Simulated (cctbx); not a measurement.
# Structure factors of ScAg: free atoms against the crystal

ScAg (space group Pm3̄m, No. 221), a = 3.438 Å. Static structure factors of the conventional cell, from a PBE density from GPAW (a 450 eV cutoff and 7 × 7 × 7 k-points), are set against those of free spherical atoms at the same places. The geometry is the one relaxed with PBE. The right panel gives the relative changes of the structure factors for X-rays and for electrons, without the weakest reflections.

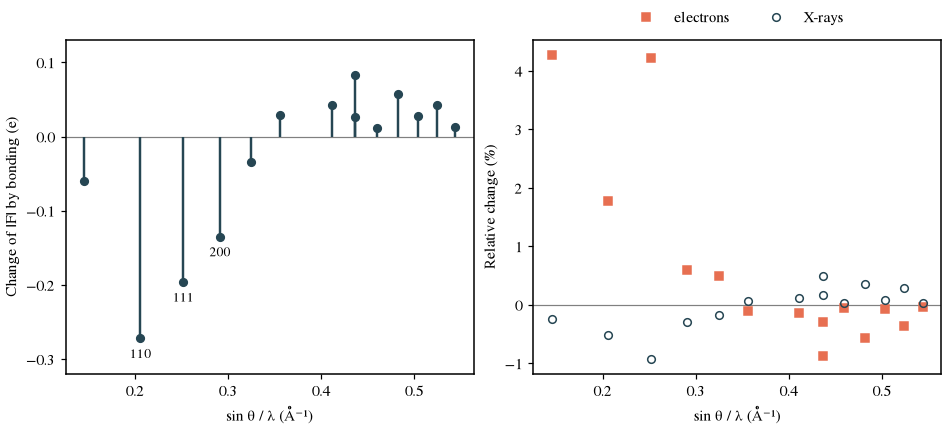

Among the reflections shown the largest change is on 110: |F| goes from 52.68 to 52.40 e, a change of −0.5 %. Past 0.36 Å⁻¹ no reflection shown changes by more than 0.09 e. Bonding rearranges the outer electrons, which are spread out and therefore scatter to small angles alone. Electrons feel the nuclei and the electrons together, and at low angles the two nearly cancel, so the same change of density weighs more: for electrons the structure factor of 100 changes by 4.3 %, for X-rays by −0.2 %.

| reflection | d (Å) | free atoms (e) | crystal (e) | change (e) |
| --- | --- | --- | --- | --- |
| 100 | 3.438 | 24.60 | 24.54 | −0.060 |
| 110 | 2.431 | 52.68 | 52.40 | −0.272 |
| 111 | 1.985 | 21.36 | 21.16 | −0.196 |
| 200 | 1.719 | 45.51 | 45.38 | −0.135 |
| 210 | 1.537 | 19.28 | 19.25 | −0.034 |
| 211 | 1.403 | 40.74 | 40.77 | 0.029 |
| 220 | 1.215 | 37.31 | 37.36 | 0.042 |
| 221 | 1.146 | 16.72 | 16.75 | 0.027 |

Whether ScAg takes this structure at room conditions isn't tested here.

Values given without a source come from calculations.

Measured cost of this study's runs, whether or not they are used above (ScAg), all on 1 thread of Intel Xeon at 2.80GHz (Skylake/Cascade Lake), shared host:

| program | run | level | atoms | k-mesh | cutoff | wall time |
| --- | --- | --- | --- | --- | --- | --- |
| GPAW | SCF and density | PBE | 2 | 7×7×7 | 450 eV | 25 s |
| cctbx | structure factors | – | – | – | – | 0.62 s |

Each time is that of one step. Some steps read the files of earlier runs, which need not all be listed here.
